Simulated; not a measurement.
# Simulated STM of Cr monolayer on V(100), started antiferromagnetic, part 4 of 4

Aim: Tersoff-Hamann images and vacuum spectra of Cr monolayer on V(100), started antiferromagnetic.

Plane-wave DFT, PBE, built-in PAW (the session's first sound run).

So far, work function, upper face (eV): step 2 (relaxation) 3.94; step 3 (images and spectra) 3.95.

In doubt: warnings of the run leave room for a lower electronic state, so energies may not be the lowest and differences between runs may mislead.

### Step 5. The same run with other settings: basis.ecutwfc = "500 eV"

Level of this step: plane-wave DFT, PBE, built-in PAW; Tersoff-Hamann images.

Another changed input: it repeats the earlier run that gave the images with basis.ecutwfc to 500 eV; its output block differs too.

Input file input.yaml:

```yaml
crystal:
  lattice:
    - [4.2709249584, 0.0, 0.0]
    - [0.0, 4.2709249584, 0.0]
    - [0.0, 0.0, 24.4670980392]
  atoms:
    - { symbol: V, position: [0.0, 0.5, 0.347405319] }
    - { symbol: V, position: [0.5, 0.0, 0.347405319] }
    - { symbol: V, position: [0.0, 0.0, 0.4091208522] }
    - { symbol: V, position: [0.5, 0.5, 0.4091208522] }
    - { symbol: V, position: [0.0, 0.5, 0.4674660091] }
    - { symbol: V, position: [0.5, 0.0, 0.4674660091] }
    - { symbol: V, position: [0.0, 0.0, 0.5295076302] }
    - { symbol: V, position: [0.5, 0.5, 0.5295076931] }
    - { symbol: V, position: [0.0, 0.5, 0.5914816978] }
    - { symbol: V, position: [0.5, 0.0, 0.5914816978] }
    - { symbol: Cr, position: [0.0, 0.0, 0.6419500122], spin: 3.0 }
    - { symbol: Cr, position: [0.5, 0.5, 0.6419499808], spin: -3.0 }
magnetization:
  spin_polarized: true
kpoints:
  mp_grid: { grid: [14, 14, 1] }
hamiltonian:
  xc: pbe
scf:
  occupations: { method: fermi_dirac, width: 0.05 }
  convergence: { dr2_threshold: 1.0e-09 }
  n_extra_bands: 25
efield:
  axis: 3
  dipole_correction: true
  ramp_position: 0.97
  ramp_width: 0.06
output:
  band_densities: [{ e_range: [-0.5, 0] }, { e_range: [0, 0.5] }]
  write_potential: true
  write_density: true
  volumetric_format: npy
basis:
  ecutwfc: "500 eV"
```

On the command line:

```bash
dft run input.yaml --threads 4 --pin off --max-ram 6144MiB --backend cpu --events-out ev --progress --plain --runs-dir out
```

Numbers of over 12 decimals in the logs are rounded to 6 here.

The log of the run:

```text
[...]
Crystal: 12 atoms, lattice volume = 446.299 Å³
Basis set: ecut = 500 eV, 11281 PW (Γ)
Bands: 104, of which v1, the nominal top of the filled ones, is band 79 counted from 1 (78 counted from 0)
Symmetry: 8 space group operations
k-points: 36 of 196
[...]
Starting moments: Σ|m| = 6 μB on 2 of 12 sites
[...]
SCF iter   1: F=—  HF=-35879.676654 eV  |F-HF|=—  |Δ(HF+E_count)|=         —  Δρ=7.47e-2 (↑7.47e-2 ↓7.47e-2)  dr2=4.00e2  dr2_m=3.09e0  M=0.000 μB ∫|m|=3.615 μB  β_m=0.30  ethr=3.10e-3  p=-0.000 e·Å  D=-1.05e-8 V/Å  ΔV_dip=0.00 eV  dr2_dipole=1.14e-1  V_vac-E_F(+/−)=8.96/8.96 eV  ⟨swp⟩=9.3  Hψ=36754  notcnv=0  defer=23
[...]
SCF iter  22: F=-35873.221033 eV  HF=-35873.221033 eV  |F-HF|=1.46e-10  |Δ(HF+E_count)|=  5.82e-11  Δρ=7.08e-8 (↑6.45e-8 ↓7.08e-8)  dr2=6.31e-11  dr2_m=9.52e-12  M=-0.000 μB ∫|m|=5.125 μB  ethr=1.00e-12  p=-0.009 e·Å  D=-3.80e-3 V/Å  ΔV_dip=0.09 eV  dr2_dipole=5.57e-12  V_vac-E_F(+/−)=3.95/3.86 eV  ⟨swp⟩=2.0  Hψ=13169  notcnv=0
SCF 1 converged in 22 iterations: F = -35873.221033 eV  dr2 = 6.31e-11
[...]
Symmetry: 4 space group operations
k-points: 64 of 196
[...]
SCF iter   5: F=-35873.221033 eV  HF=-35873.221033 eV  |F-HF|=1.24e-10  |Δ(HF+E_count)|=  2.11e-10  Δρ=5.96e-8 (↑5.20e-8 ↓5.96e-8)  dr2=3.45e-11  dr2_m=8.27e-12  M=-0.000 μB ∫|m|=5.125 μB  ethr=1.00e-12  p=-0.009 e·Å  D=-3.80e-3 V/Å  ΔV_dip=0.09 eV  dr2_dipole=2.79e-12  V_vac-E_F(+/−)=3.95/3.86 eV  ⟨swp⟩=1.3  Hψ=26356  notcnv=0
SCF 2 converged in 5 iterations: F = -35873.221033 eV  dr2 = 3.45e-11
[...]
SCF converged after 22 iterations
Magnetization: -0.0000 μB (79.0000 up, 79.0000 down)
Absolute magnetization: 5.1797 μB (∫|ρ↑−ρ↓|, with the PAW one-centre terms)
[...]
Per-site moments (μB) at R_I (Å): [(-1.30979130180387e-5, 1.078851), (-1.3097913018030542e-5, 1.078851), (-0.082120, 1.059576), (0.082129, 1.059576), (2.6004927555203078e-6, 1.059576), (2.600492755269217e-6, 1.059576), (-0.164279, 1.080360), (0.164280, 1.080359), (-6.93232115238121e-7, 1.017543), (-6.932321151614009e-7, 1.017543), (1.806147, 1.017543), (-1.806139, 1.017543)]
Free energy (F): -35873.221033 eV
[...]
Internal energy: -35873.105276 eV  (E = F + TS)
E sigma→0 (E₀):  -35873.163155 eV
Entropy (-TS):   -0.115758 eV (-9.646 meV/atom)
Fermi energy:    3.668838 eV
Dipole field:    D = -0.003798 V/Å  (p = -0.009366 e·Å, saw-weighted, corrected)
Work function:   Φ+ = 3.9516 eV   Φ− = 3.8587 eV
[...]
--- Band table (eV; the first three rows and the last of 72) ---
  k-point 0 ↑: bands = [... 75 lower, 3.6448, 3.6552, 3.9194, 3.9194, 3.9352, 3.9352, 4.0904, 4.0904, ... 21 higher]
  k-point 1 ↑: bands = [... 75 lower, 3.6068, 3.6319, 3.8336, 3.8863, 3.9319, 3.9515, 4.0619, 4.0685, ... 21 higher]
  k-point 2 ↑: bands = [... 75 lower, 3.5362, 3.6092, 3.7338, 3.7597, 3.9278, 3.9365, 3.9944, 4.0412, ... 21 higher]
  k-point 35 ↓: bands = [... 75 lower, 3.1644, 3.7470, 3.8048, 3.8304, 3.8953, 3.8953, 4.0765, 4.0765, ... 21 higher]
--- Band densities, each state counted as filled ---
  window                                       electrons  max residual (eV)  cut levels
  e_range: [-0.5, 0]                 4.836735 + 4.836735             2.8e-6           0
  e_range: [0, 0.5]                  5.321429 + 5.321429             2.2e-5           0
```

It took 4.8 min on 4 threads of Intel Xeon Platinum 8488C (Sapphire Rapids), shared host; peak memory 4.9 GiB.

Numbers from this step:

```
energy at zero smearing        : -35873.1632 eV
dipole along the normal        : -0.009366 e·Å
decay constant at -0.5 V       : 1.001 Å⁻¹
decay constant at +0.5 V       : 1.003 Å⁻¹
step between the vacuum levels : 0.09292 eV
```

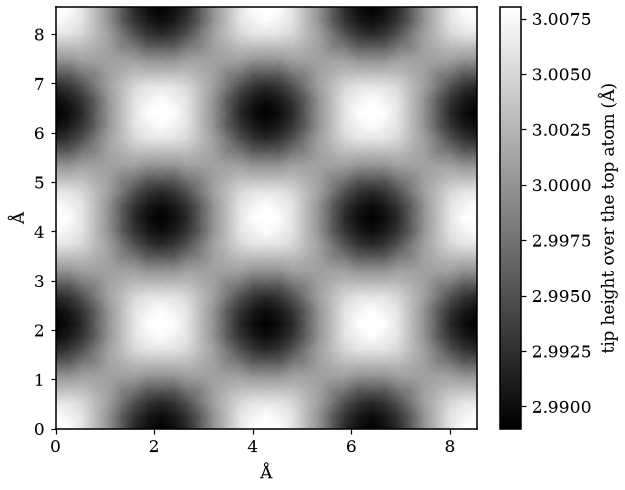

Tip height over the top atom over a1 and a2. Constant current at the density 4.313e-04 e/Å^3, sample bias -0.5 V. The cell is repeated, with its origin at the lower left corner.

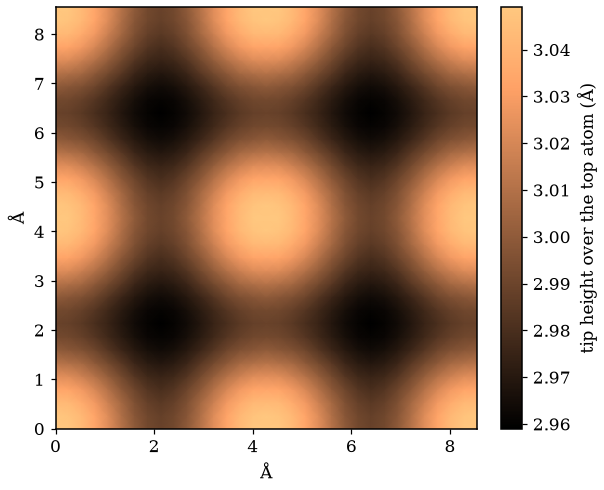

Tip height over the top atom over a1 and a2. Constant current at the density 4.313e-04 e/Å^3, sample bias -0.5 V, tip polarisation 0.4 along the up spin. The cell is repeated, with its origin at the lower left corner.

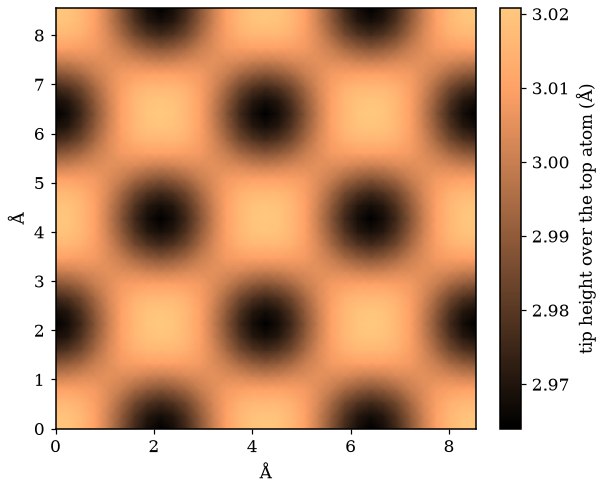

Tip height over the top atom over a1 and a2. Constant current at the density 5.114e-04 e/Å^3, sample bias +0.5 V. The cell is repeated, with its origin at the lower left corner.

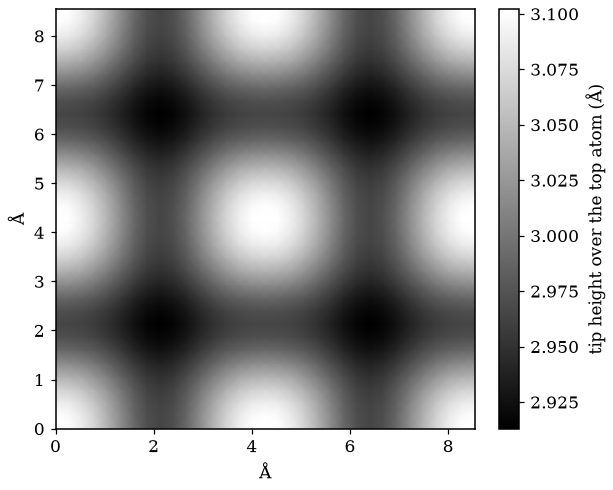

Tip height over the top atom over a1 and a2. Constant current at the density 5.114e-04 e/Å^3, sample bias +0.5 V, tip polarisation 0.4 along the up spin. The cell is repeated, with its origin at the lower left corner.

Site moment by atom:

| atom | site moment (μB) |
| --- | --- |
| V1 | 0.00 |
| V2 | 0.00 |
| V3 | -0.08 |
| V4 | 0.08 |
| V5 | 0.00 |
| V6 | 0.00 |
| V7 | -0.16 |
| V8 | 0.16 |
| V9 | 0.00 |
| V10 | 0.00 |
| Cr11 | 1.81 |
| Cr12 | -1.81 |

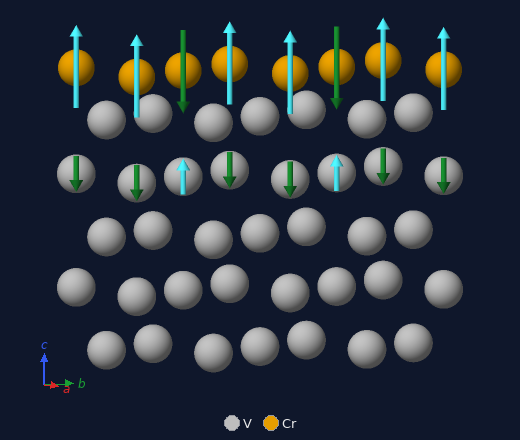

Site moment as arrows, the longest 1.81 μB. Up and down stand for the sign. Arrows give size and sign along the axis of quantisation, drawn up and down the page. Each arrow also spans its atom, so small moments look longer than they are. The two directions have two colours. 1×2×1 cells are drawn. Some periodic images of atoms are drawn too.

| quantity | this run | earlier run | difference |
| --- | --- | --- | --- |
| work function, upper face (eV) | 3.952 | 3.952 | -1.1e-4 |
| work function, lower face (eV) | 3.859 | 3.859 | -5.0e-5 |
| dipole along the normal (e·Å) | -0.009366 | -0.009372 | 5.8e-6 |
| decay constant at -0.5 V (Å⁻¹) | 1.001 | 1.002 | -8.6e-4 |
| corrugation at -0.5 V, setpoint from 3 Å (Å) | 0.01932 | 0.01910 | 2.3e-4 |
| corrugation at -0.5 V, setpoint from 3 Å, polarised tip (Å) | 0.09168 | 0.09179 | -1.2e-4 |
| decay constant at +0.5 V (Å⁻¹) | 1.003 | 1.004 | -8.5e-4 |
| corrugation at +0.5 V, setpoint from 3 Å (Å) | 0.05688 | 0.05667 | 2.1e-4 |

Nothing in the table moves by 0.01 in its unit (for the dipole 0.5 % and 5e-5 e·Å). The run took 27 SCF cycles against 33.

### Step 6. Summary of results

| Property | Result |
| --- | --- |
| work function | 3.95 eV |
| filled states, sample bias -0.1 V, setpoint the mean density at 3 Å | corrugation 0.042 Å, highest over V |
| filled states, sample bias -0.1 V, setpoint the mean density at 5 Å | corrugation 0.015 Å, highest over V |
| filled states, sample bias -0.5 V, setpoint the mean density at 3 Å | corrugation 0.019 Å, highest over Cr |
| filled states, sample bias -0.5 V, setpoint the mean density at 5 Å | corrugation 0.0061 Å, too flat to name a site |
| filled states, sample bias -1 V, setpoint the mean density at 3 Å | corrugation 0.0031 Å, too flat to name a site |
| filled states, sample bias -1 V, setpoint the mean density at 5 Å | corrugation 0.0094 Å, too flat to name a site |
| empty states, sample bias +0.1 V, setpoint the mean density at 3 Å | corrugation 0.0027 Å, too flat to name a site |
| empty states, sample bias +0.1 V, setpoint the mean density at 5 Å | corrugation 0.013 Å, highest over V |
| empty states, sample bias +0.5 V, setpoint the mean density at 3 Å | corrugation 0.057 Å, highest over Cr |
| empty states, sample bias +0.5 V, setpoint the mean density at 5 Å | corrugation 0.0018 Å, too flat to name a site |
| empty states, sample bias +1 V, setpoint the mean density at 3 Å | corrugation 0.17 Å, highest over Cr |
| empty states, sample bias +1 V, setpoint the mean density at 5 Å | corrugation 0.023 Å, highest over Cr |

In words: The bright spots lie over V or, by bias and height, over Cr in the filled states and over V or, by bias and height, over Cr in the empty states, with corrugations from 0.0018 to 0.17 Å. Between 3 and 5 Å the density falls as exp(−2κz) with κ from 0.99 to 1.04 Å⁻¹, so the current drops by a factor of 7.2 to 7.9 per ångström. A spin-polarised tip changes the corrugation; over all biases run the largest change is from 0.057 to 0.19 Å. Atoms of opposite moment, alike to a plain tip, then look different. Windows of 0.1 eV or less hold few states of the mesh, so their images are sensitive to sampling. The Tersoff-Hamann model takes an s-wave tip and leaves out forces between tip and sample. The in-plane cell was held at the value typed in, not relaxed. The program found another magnetic order that lies lower in at least one run, so the order shown is not the ground state. The program flags that a lower electronic or magnetic state may exist in some of these runs, so differences between them are in doubt.

[Logs are printed without paths, hosts, clocks, repeated set-up lines and the standing remarks that a program may print on its own settings, such as how far it seeks lower states.]

[Hosts, paths, dates, database ids (printed as entryN), source tags and the programs' standing remarks are cut or masked in the printed files.]
